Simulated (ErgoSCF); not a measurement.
# PBE with 10 % exact exchange/pcseg-2 run of LiSH (SMILES [Li][SH])

Aim: the energy difference between two shapes of LiSH at PBE with 10 % exact exchange/pcseg-2, from 2 runs. 

Program for the calculation: ErgoSCF 3.8.

4 further runs of the same task are left out: 2 that didn't finish, 2 set aside as unsound or not needed.

### Step 1. The structure to begin with

LiSH: 3 atoms, total charge 0, spin state singlet. SMILES: `[Li][SH]`. The shape comes from GFN2-xTB, which is rough for such elements, and wasn't checked as a minimum.

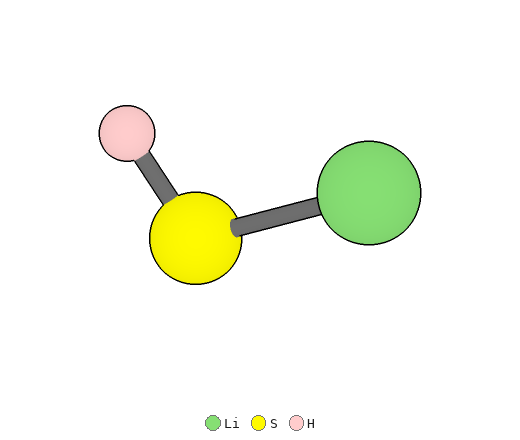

The structure, seen from a chosen angle (lithium green, sulfur yellow, hydrogen pink).

### Step 2. The energy at PBE with 10 % exact exchange/pcseg-2

File job.ego:

```
set_nthreads("env")
molecule_inline Angstrom
Li     1.046220    -1.115940     0.443480
S     -0.640040    -0.078440    -0.356350
H     -0.406180     1.194390    -0.087130
EOF
scf.output_mulliken_pop = 1
scf.max_number_of_iterations = 100
tmpdir = "."
basis = "pcseg-2"
XC.type = "GC2"
run "Combine hf=0.1 pbex=0.9 pbec=1"
```

The basis set pcseg-2 is read from a file made from the Basis Set Exchange's data (not shown).

Run with:

```
ergo job.ego
```

Log:

```text
[...]
INDF Weighted mixed functional:
[...]
INSC Energy   1 =       -137.70311713417
[...]
INDE PURIFICATION CONVERGED after 39 iterations
[...]
INDE PURIFICATION CONVERGED after 50 iterations
[...]
INDE PURIFICATION CONVERGED after 41 iterations
[...]
INDE PURIFICATION CONVERGED after 41 iterations
[...]
INDE E(LUMO) - E(HOMO) <=          0.14394605737 =          3.91697178447 eV
[...]
INSC Energy  13 =       -406.18593423247  ( diff     -0.000000000001705 )
[...]
RESC CONVERGED after  13 iterations.
RESC FINAL ENERGY:       -406.18593423247
[...]
INSC SCF: dipole_moment_x [atomic units] =       2.16461523
INSC SCF: dipole_moment_y [atomic units] =      -1.10268765
INSC SCF: dipole_moment_z [atomic units] =       1.05232982
[...]
```

Wall time 17 s (1 thread of Arm Neoverse V1, shared host); peak memory 0.26 GiB.

### Step 3. The distorted shape, same level

File input.ego:

```
set_nthreads(1)
molecule_inline Angstrom
Li       1.004101      -1.122716       0.585344
S       -0.629221      -0.128689      -0.524789
H       -0.464279       1.175253      -0.176295
EOF
XC.type = "GC2"
scf.output_mulliken_pop = 1
tmpdir = "."
basis = "pcseg-2"
spin_polarization = 0
scf.max_number_of_iterations = 100
run "Combine hf=0.1 pbex=0.9 pbec=1"
```

The basis set pcseg-2 is read from a file made from the Basis Set Exchange's data (not shown).

Run with:

```
ergo < input.ego
```

Log:

```text
[...]
INDF Weighted mixed functional:
[...]
INSC Energy   1 =       -137.33559574477
[...]
INDE PURIFICATION CONVERGED after 41 iterations
[...]
INDE PURIFICATION CONVERGED after 50 iterations
[...]
INDE PURIFICATION CONVERGED after 41 iterations
[...]
INDE PURIFICATION CONVERGED after 41 iterations
[...]
INDE E(LUMO) - E(HOMO) <=          0.13869378239 =          3.77405010062 eV
[...]
INSC Energy  13 =       -406.18584905729  ( diff     -0.000000000001535 )
[...]
RESC CONVERGED after  13 iterations.
RESC FINAL ENERGY:       -406.18584905729
[...]
INSC SCF: dipole_moment_x [atomic units] =       2.08927620
INSC SCF: dipole_moment_y [atomic units] =      -1.06065113
INSC SCF: dipole_moment_z [atomic units] =       1.45552853
[...]
```

Run time: 17 s. Hardware: 1 thread of Arm Neoverse V1, shared host; peak memory 0.26 GiB.

### Step 4. Summary of results

At PBE with 10 % exact exchange/pcseg-2:

| quantity | value |
| --- | --- |
| first shape: total energy | -406.18593 Eh |
| first shape: dipole moment | 6.73 D |
| distorted shape: total energy | -406.18585 Eh |
| distorted shape: dipole moment | 7.01 D |
| energy change with the atoms displaced | 0.002 eV |

With the atoms displaced the energy rises by 0.00 eV (0.1 kcal/mol). The first shape isn't relaxed at this level, so the change isn't measured from a minimum. Mulliken charges (distorted shape) run from -0.55 on S2 to +0.50 on Li1.
